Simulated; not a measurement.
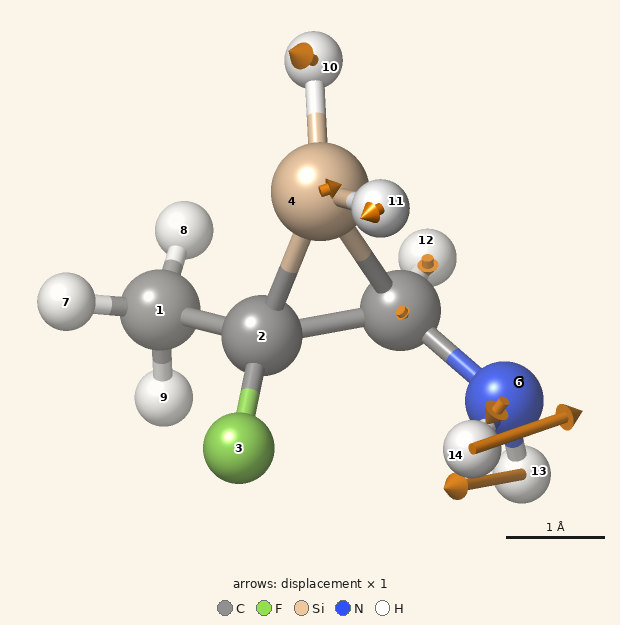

This is a relaxation of C3H8FNSi. The starting structure is drawn; orange arrows show the displacements, at their true length. The two geometries are superimposed by the best rigid fit.

Style: ball-and-stick. Shown at a tilt.

The run was meant to prepare an end point of a later path (torsion) calculation, from a guessed geometry; whether the relaxed structure still is that end point isn't judged here.

These are results of RKS PBE/6-31G, not measurements. (no spin polarisation; force threshold 0.015 eV/Å; at most 40 steps)

Q: Atoms of which element are displaced furthest, and by how much?

A: Hydrogen: up to 1.49 Å, against 0.37 Å for nitrogen.

Q: What happened in the run?

A: The largest move after the best rigid fit is that of an H atom, 1.49 Å. Largest moves by element: H 1.49 Å, N 0.37 Å, Si 0.24 Å, C 0.13 Å, F 0.05 Å. Some distances before and after: H–Si 1.418 → 1.506 Å, C–N 1.500 → 1.413 Å, C–Si 1.972 → 2.039 Å, C–Si 1.891 → 1.953 Å. Bond angles that change, for instance: C–Si–H 105.1° → 126.7°, H–N–H 104.4° → 116.2°, C–Si–H 121.3° → 111.6°. Over 25 accepted moves (29 points after the start) the energy falls by 0.792 eV. The largest force component goes from 2.7 to 0.011 eV/Å. The line search rejected the trial steps at points 5, 11, 23, 26 of the run, counted from 0.

Cost: the PBE/6-31G relaxation behind this (14 atoms in its input) took 3.2 min of wall time on one thread of Intel Xeon Platinum 8259CL (Skylake/Cascade Lake). Command: `dft run input.yaml --threads 1 --pin off --max-ram 2048MiB --backend cpu --events-out ev --progress --plain --runs-dir out`. The host was shared with other jobs. The program was a development build.
